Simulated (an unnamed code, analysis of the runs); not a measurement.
# Scatterers in a linear Cu chain, part 5 of 6

Aim: how strongly do single defects scatter electrons in this chain?

unnamed code; DFT LDA, plane waves, PAW; relaxation of a chain's period (the session's first sound run).

So far, conductance of the junction (G₀): step 5 (transmission between the leads, 13 atoms, spin none) 0.658; step 8 (transmission, 13 atoms, spin collinear) 0.994.

### Step 9. Conductance and thermopower from T(E)

This step: Landauer integrals over the computed T(E), interpolated linearly between its energies (analysis of the runs above).

Numbers from this step:

```
conductance at 300 K, interpolated from T(E) : 0.9941 G₀
thermopower at 300 K                         : -0.01869 μV/K
Lorenz number over L0                        : 0.9989
spin polarisation of the transmission        : 0.06417 %
```

T(E) held rigid; rough near sharp steps of T(E). The conductance at 300 K by shift of the leads' level:

| shift of the leads' level (eV) | conductance at 300 K (G₀) |
| --- | --- |
| -1.50 | 0.497 |
| -1.25 | 0.268 |
| -1.00 | 1.00 |
| -0.75 | 1.01 |
| -0.50 | 0.991 |
| -0.25 | 0.991 |
| 0.00 | 0.994 |
| 0.25 | 0.993 |
| 0.50 | 0.987 |
| 0.75 | 0.995 |
| 1.00 | 0.997 |
| 1.25 | 0.999 |
| 1.50 | 0.999 |

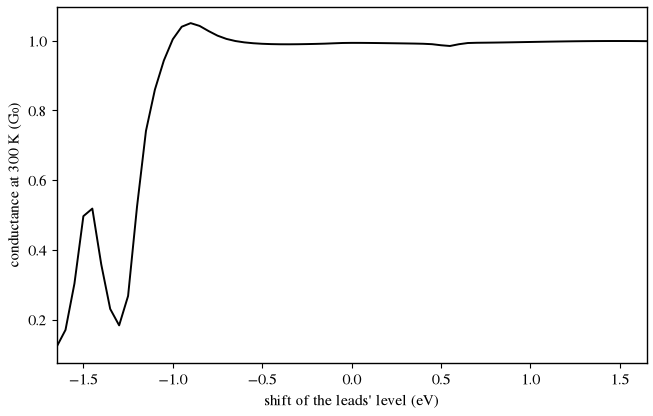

Conductance at 300 K against shift of the leads' level.

T(E) held rigid; rough near sharp steps of T(E). The thermopower at 300 K by shift of the leads' level:

| shift of the leads' level (eV) | thermopower at 300 K (μV/K) |
| --- | --- |
| -1.50 | -35.6 |
| -1.25 | -93.6 |
| -1.00 | -7.11 |
| -0.75 | 1.62 |
| -0.50 | 0.186 |
| -0.25 | -0.0703 |
| 0.00 | -0.0187 |
| 0.25 | 0.0537 |
| 0.50 | 0.435 |
| 0.75 | -0.0461 |
| 1.00 | -0.0679 |
| 1.25 | -0.0438 |
| 1.50 | 0.00333 |

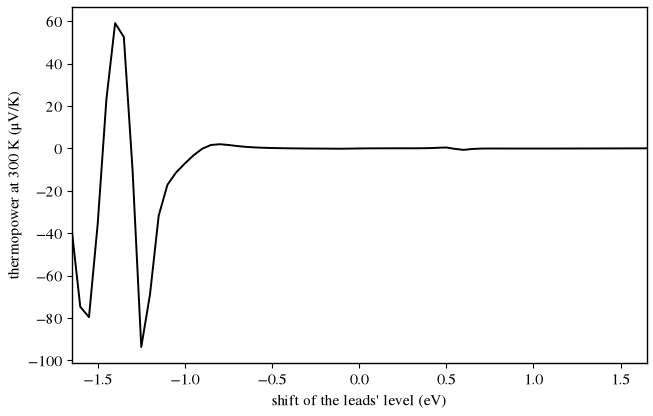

Thermopower at 300 K against shift of the leads' level.

The two levels move by half the bias each and T(E) is held rigid. Table of current from the zero-bias T(E) by bias:

| bias (V) | current from the zero-bias T(E) (μA) |
| --- | --- |
| 0.000 | 0 |
| 0.100 | 7.70 |
| 0.200 | 15.4 |
| 0.300 | 23.1 |
| 0.400 | 30.8 |
| 0.500 | 38.5 |
| 0.600 | 46.2 |
| 0.700 | 53.8 |
| 0.800 | 61.5 |
| 0.900 | 69.2 |
| 1.000 | 76.9 |
| 1.100 | 84.5 |
| 1.200 | 92.2 |
| 1.300 | 99.9 |
| 1.400 | 108 |
| 1.500 | 115 |
| 1.600 | 123 |
| 1.700 | 131 |
| 1.800 | 139 |
| 1.900 | 147 |
| 2.000 | 155 |

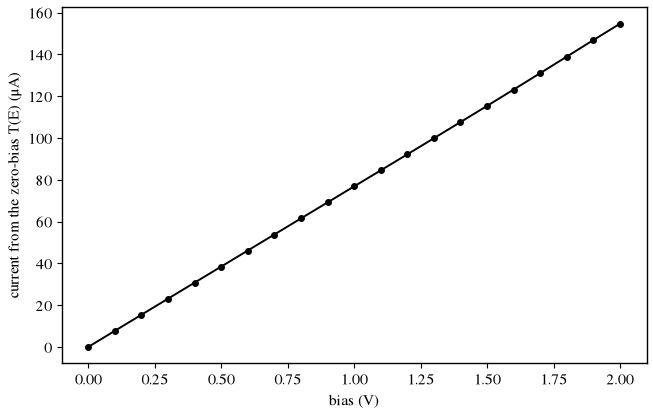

Current from the zero-bias T(E), plotted against bias.

The thermopower is -0.0187 μV/K. The Lorenz ratio is 1.00, where the Wiedemann-Franz law gives 1. Moving the level by up to 0.1 eV either way gives -0.15 to 0.036 μV/K.

### Step 10. Relaxing the junction, 14 atoms, spin collinear

This step: DFT LDA, plane waves, PAW; relaxation of a junction in a chain, ends held (unnamed code).

System of this step: linear Cu chain, N set into the chain. The cell holds 14 atoms: 13 Cu and 1 N. Cell: a = 7.500 Å, b = 7.500 Å, c = 30.194 Å, α = 90.0°, β = 90.0°, γ = 90.0°. Regions: held atoms, 7 atoms (7 Cu); free atoms, 7 atoms (6 Cu and 1 N). Vacuum lies along a and b. The structure's axis is c.

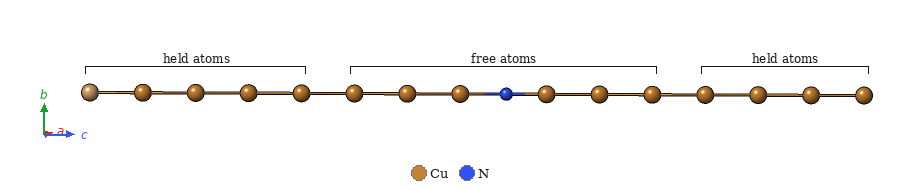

The cell of this step (copper orange, nitrogen blue). Some periodic images of atoms are drawn too.

7 atoms at the defect are free to relax, while 7 stay where the perfect chain has them, so that the ends still repeat as a lead.

Input file input.yaml:

```yaml
crystal:
  lattice:
    - [7.5, 0.0, 0.0]
    - [0.0, 7.5, 0.0]
    - [0.0, 0.0, 30.1943090836]
  atoms:
    - { symbol: Cu, position: [0.5, 0.5, 0.0] }
    - { symbol: Cu, position: [0.5, 0.5, 0.073351849] }
    - { symbol: Cu, position: [0.5, 0.5, 0.146703697] }
    - { symbol: Cu, position: [0.5, 0.5, 0.220055546] }
    - { symbol: Cu, position: [0.5, 0.5, 0.293407395] }
    - { symbol: Cu, position: [0.5, 0.5, 0.366759243] }
    - { symbol: Cu, position: [0.5, 0.5, 0.440111092] }
    - { symbol: Cu, position: [0.5, 0.5, 0.559888908] }
    - { symbol: Cu, position: [0.5, 0.5, 0.633240757] }
    - { symbol: Cu, position: [0.5, 0.5, 0.706592605] }
    - { symbol: Cu, position: [0.5, 0.5, 0.779944454] }
    - { symbol: Cu, position: [0.5, 0.5, 0.853296303] }
    - { symbol: Cu, position: [0.5, 0.5, 0.926648151] }
    - { symbol: "N", position: [0.5, 0.5, 0.503980744], spin: 0.3 }
magnetization:
  spin_polarized: true
kpoints:
  mp_grid: { grid: [1, 1, 2] }
scf:
  occupations: { method: fermi_dirac, width: 0.05 }
hamiltonian:
  xc: lda
relax:
  constraints: [{ sites: [0, 1, 2, 3, 10, 11, 12] }]
  f_tol: 0.03
  max_steps: 40
```

Started as:

```console
> dft run input.yaml --threads 4 --pin off --max-ram 8192MiB --backend cpu --events-out ev --progress --plain --runs-dir out
```

Numbers of over 12 decimals in the logs are rounded to 6 here.

Log:

```text
[...]
Crystal: 14 atoms, lattice volume = 1698.430 Å³
Basis set: ecut = 420 eV, 33221 PW (Γ)
Bands: 152, of which v1, the nominal top of the filled ones, is band 126 counted from 1 (125 counted from 0)
Symmetry: 8 space group operations
[...]
k-points: 2
[...]
Starting moments: Σ|m| = 0.3 μB on 1 of 14 sites
[...]
SCF iter   1: F=—  HF=-85571.135482 eV  |F-HF|=—  |Δ(HF+E_count)|=         —  Δρ=3.95e-2 (↑3.77e-2 ↓3.95e-2)  dr2=7.59e1  dr2_m=4.11e-2  M=0.144 μB ∫|m|=0.242 μB  β_m=0.30  ethr=3.10e-3  ⟨swp⟩=8.0  Hψ=2640  notcnv=0
[...]
SCF iter  20: F=-85562.129645 eV  HF=-85562.129662 eV  |F-HF|=1.75e-5  |Δ(HF+E_count)|=   4.69e-6  Δρ=1.93e-5 (↑1.93e-5 ↓1.78e-5)  dr2=2.14e-5  dr2_m=4.76e-7  M=1.751 μB ∫|m|=2.437 μB  ethr=8.93e-9  ⟨swp⟩=2.0  Hψ=1804  notcnv=0
SCF 1 converged in 20 iterations: F = -85562.129645 eV  dr2 = 2.14e-5
[...]
relax step   1: F+E_penalty+E_count = -85562.12964453 eV  Δ(F+E_penalty+E_count) = +0.000e0 eV  max|allowed force component| = 2.766e0 eV/Å  Δτ_max = 0.0000 Å  (20 SCF iters, dr2 threshold 2.25e-5 eV, accepted)
[...]
SCF iter  13: F=-85562.348798 eV  HF=-85562.348881 eV  |F-HF|=8.31e-5  |Δ(HF+E_count)|=   8.29e-7  Δρ=2.74e-5 (↑2.74e-5 ↓2.55e-5)  dr2=8.51e-5  dr2_m=3.47e-6  M=1.747 μB ∫|m|=2.422 μB  ethr=3.97e-8  ⟨swp⟩=2.0  Hψ=1453  notcnv=0
SCF 2 converged in 13 iterations: F = -85562.348798 eV  dr2 = 8.51e-5
relax step   2: F+E_penalty+E_count = -85562.34879784 eV  Δ(F+E_penalty+E_count) = -2.192e-1 eV  max|allowed force component| = 2.131e0 eV/Å  Δτ_max = 0.0505 Å  (13 SCF iters, dr2 threshold 1.00e-4 eV, accepted)
SCF iter   1: F=—  HF=-85562.541569 eV  |F-HF|=—  |Δ(HF+E_count)|=         —  Δρ=4.98e-3 (↑2.24e-3 ↓4.98e-3)  dr2=7.51e-1  dr2_m=7.63e-2  M=1.720 μB ∫|m|=2.328 μB  β_m=0.30  ethr=1.63e-3  ⟨swp⟩=4.5  Hψ=1284  notcnv=0  defer=62
[...]
SCF iter  11: F=-85562.508092 eV  HF=-85562.508159 eV  |F-HF|=6.77e-5  |Δ(HF+E_count)|=   7.08e-6  Δρ=3.10e-5 (↑3.10e-5 ↓2.73e-5)  dr2=7.80e-5  dr2_m=2.03e-6  M=1.750 μB ∫|m|=2.391 μB  ethr=3.97e-8  ⟨swp⟩=2.0  Hψ=1536  notcnv=0
SCF 3 converged in 11 iterations: F = -85562.508092 eV  dr2 = 7.80e-5
[...]
relax step   3: F+E_penalty+E_count = -85562.50809153 eV  Δ(F+E_penalty+E_count) = -1.593e-1 eV  max|allowed force component| = 4.042e-2 eV/Å  Δτ_max = 0.0694 Å  (11 SCF iters, dr2 threshold 1.00e-4 eV, accepted)
[...]
relax step   4: F+E_penalty+E_count = -85562.50816583 eV  Δ(F+E_penalty+E_count) = -7.430e-5 eV  max|allowed force component| = 3.919e-2 eV/Å  Δτ_max = 0.0000 Å  (17 SCF iters, accepted)
SCF iter   1: F=—  HF=-85562.508665 eV  |F-HF|=—  |Δ(HF+E_count)|=         —  Δρ=6.67e-5 (↑3.38e-5 ↓6.67e-5)  dr2=8.06e-5  dr2_m=1.71e-5  M=1.752 μB ∫|m|=2.390 μB  β_m=0.30  ethr=3.21e-6  ⟨swp⟩=3.0  Hψ=1093  notcnv=0  defer=60
[...]
SCF iter  13: F=-85562.508172 eV  HF=-85562.508172 eV  |F-HF|=1.31e-8  |Δ(HF+E_count)|=   2.28e-9  Δρ=3.62e-7 (↑3.55e-7 ↓3.62e-7)  dr2=1.54e-8  dr2_m=7.74e-10  M=1.752 μB ∫|m|=2.390 μB  ethr=2.67e-11  ⟨swp⟩=1.5  Hψ=1174  notcnv=0
SCF 5 converged in 13 iterations: F = -85562.508172 eV  dr2 = 1.54e-8
relax step   5: F+E_penalty+E_count = -85562.50817221 eV  Δ(F+E_penalty+E_count) = -6.380e-6 eV  max|allowed force component| = 2.630e-2 eV/Å  Δτ_max = 0.0031 Å  (13 SCF iters, accepted)
SCF converged after 13 iterations
Magnetization: 1.7520 μB (126.8760 up, 125.1240 down)
Absolute magnetization: 2.4001 μB (∫|ρ↑−ρ↓|, with the PAW one-centre terms)
[...]
Per-site moments (μB) at R_I (Å): [(-0.031948, 0.913608), (-0.032783, 0.913608), (-0.033320, 0.913608), (-0.031168, 0.913608), (-0.018691, 0.924524), (0.045810, 0.927802), (0.280100, 0.702815), (0.280039, 0.702981), (0.045940, 0.927591), (-0.018735, 0.924163), (-0.031189, 0.913608), (-0.033317, 0.913608), (-0.032787, 0.913608), (0.767362, 0.702815)]
Free energy (F): -85562.508172 eV
[...]
Internal energy: -85562.345822 eV  (E = F + TS)
E sigma→0 (E₀):  -85562.426997 eV
Entropy (-TS):   -0.162350 eV (-11.596 meV/atom)
Fermi energy:    -3.622848 eV
[...]
--- Forces (eV/Å), atoms counted from 1 ---
  atom   1  Cu    -0.00000000     0.00000000     0.00010491
  atom   2  Cu     0.00000000     0.00000000     0.01063854
  atom   3  Cu    -0.00000000     0.00000000    -0.02469478
  atom   4  Cu    -0.00000000     0.00000000     0.19992013
  atom   5  Cu    -0.00000000     0.00000000     0.00595061
  atom   6  Cu    -0.00000000     0.00000000    -0.00520294
  atom   7  Cu    -0.00000000     0.00000000     0.01567365
  atom   8  Cu     0.00000000     0.00000000    -0.02629643
  atom   9  Cu     0.00000000     0.00000000     0.02081810
  atom  10  Cu     0.00000000     0.00000000    -0.02416067
  atom  11  Cu     0.00000000     0.00000000    -0.19543454
  atom  12  Cu     0.00000000     0.00000000     0.02514362
  atom  13  Cu     0.00000000     0.00000000    -0.01089782
  atom  14  N      0.00000000     0.00000000     0.00846543
  max |Σ_I F_I| component: 2.78e-5 eV/Å
--- Relaxed structure (5 steps of the walk, 5 accepted, 0 SCFs on fresh bases) ---
  F+E_penalty+E_count = -85562.50817221 eV   max|allowed force component| = 2.630e-2 eV/Å
  atoms:
    - { symbol: Cu, position: [0.5, 0.5, 0.0] }
    - { symbol: Cu, position: [0.5, 0.5, 0.073352] }
    - { symbol: Cu, position: [0.5, 0.5, 0.146704] }
    - { symbol: Cu, position: [0.5, 0.5, 0.220056] }
    - { symbol: Cu, position: [0.5, 0.5, 0.294284] }
    - { symbol: Cu, position: [0.5, 0.5, 0.369055] }
    - { symbol: Cu, position: [0.5, 0.5, 0.443546] }
    - { symbol: Cu, position: [0.5, 0.5, 0.556415] }
    - { symbol: Cu, position: [0.5, 0.5, 0.630889] }
    - { symbol: Cu, position: [0.5, 0.5, 0.705745] }
    - { symbol: Cu, position: [0.5, 0.5, 0.779944] }
    - { symbol: Cu, position: [0.5, 0.5, 0.853296] }
    - { symbol: Cu, position: [0.5, 0.5, 0.926648151] }
    - { symbol: N, position: [0.5, 0.5, 0.499974] }
```

Run time: 61 s. Hardware: 4 threads of Intel Xeon 6975P-C (Granite Rapids), shared host; peak memory 3.7 GiB; 3.7 min of CPU time.

Relaxation path:

| step | energy less that of the first step (eV) | largest force component (eV/Å) |
| --- | --- | --- |
| 1 | 0.0000 | 2.7664 |
| 2 | -0.2192 | 2.1307 |
| 3 | -0.3784 | 0.0404 |
| 4 | -0.3785 | 0.0392 |
| 5 | -0.3785 | 0.0263 |

The run keeps the 8 symmetry operations that it works with, so distortions that break them were not tested.

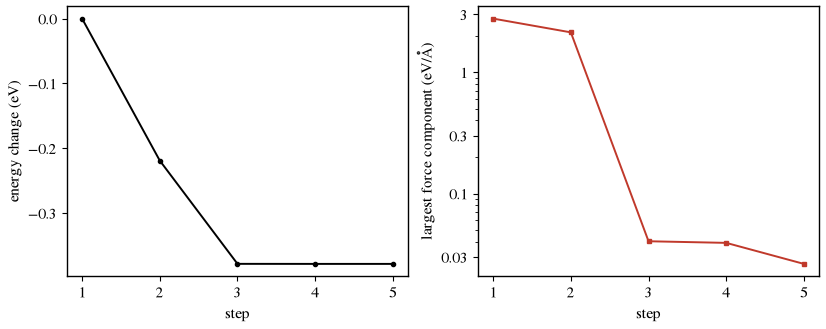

Energy and largest force along the relaxation.

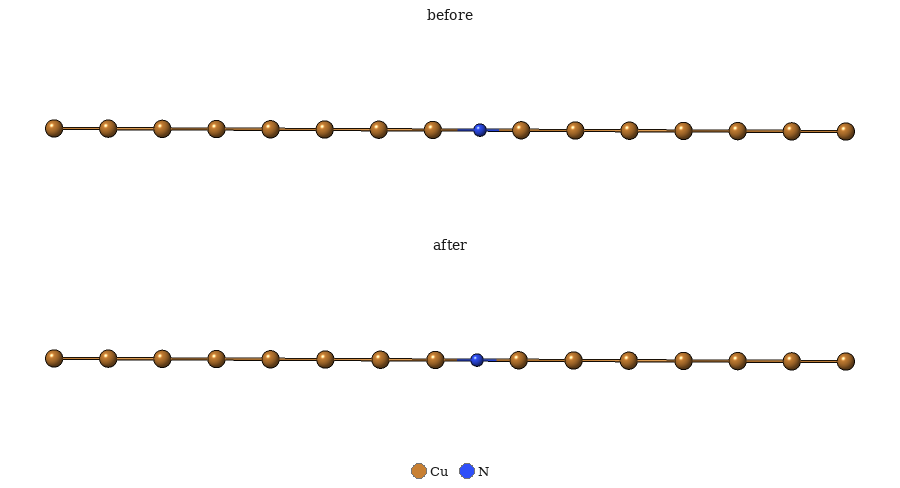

Before and after, at one scale.

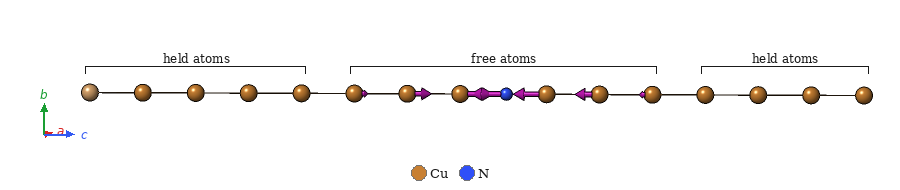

Displacements in the relaxation, exaggerated; the longest in the cell stands for 0.12 Å. Some periodic images of atoms are drawn too.

The atoms that moved most (Å):

| atom | dx | dy | dz | length |
| --- | --- | --- | --- | --- |
| N14 | 0.000 | 0.000 | -0.121 | 0.121 |
| Cu8 | 0.000 | 0.000 | -0.105 | 0.105 |
| Cu7 | 0.000 | 0.000 | 0.104 | 0.104 |
| Cu9 | 0.000 | 0.000 | -0.071 | 0.071 |
| Cu6 | 0.000 | 0.000 | 0.069 | 0.069 |
| Cu5 | 0.000 | 0.000 | 0.026 | 0.026 |
| Cu10 | 0.000 | 0.000 | -0.026 | 0.026 |

Numbers from this step:

| Item | Value |
| --- | --- |
| energy at zero smearing | -85562.4270 eV |
| total moment | 1.752 μB |
| absolute moment | 2.400 μB |

Site moment by atom:

| atom | site moment (μB) |
| --- | --- |
| Cu1 | -0.032 |
| Cu2 | -0.033 |
| Cu3 | -0.033 |
| Cu4 | -0.031 |
| Cu5 | -0.019 |
| Cu6 | 0.046 |
| Cu7 | 0.280 |
| Cu8 | 0.280 |
| Cu9 | 0.046 |
| Cu10 | -0.019 |
| Cu11 | -0.031 |
| Cu12 | -0.033 |
| Cu13 | -0.033 |
| N14 | 0.767 |

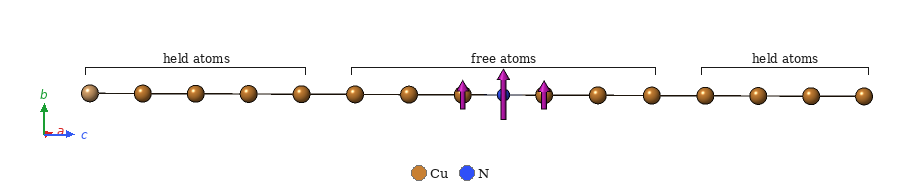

Site moment as arrows, the longest 0.767 μB. Up and down stand for the sign. Arrows give size and sign along the axis of quantisation, drawn up and down the page. Each arrow also spans its atom, so small moments look longer than they are. Some periodic images of atoms are drawn too.

The largest force component on a free atom ends at 0.026 eV/Å, under the limit of 0.03. N ends nearest to Cu at 1.70 Å and Cu at 1.70 Å; its sphere holds +0.77 μB.

(Continued in part 6 of 6.)

[Logs are printed without paths, hosts, clocks, repeated set-up lines and the standing remarks that a program may print on its own settings, such as how far it seeks lower states.]

[Hosts, paths, dates, database ids (printed as entryN), source tags and the programs' standing remarks are cut or masked in the printed files.]
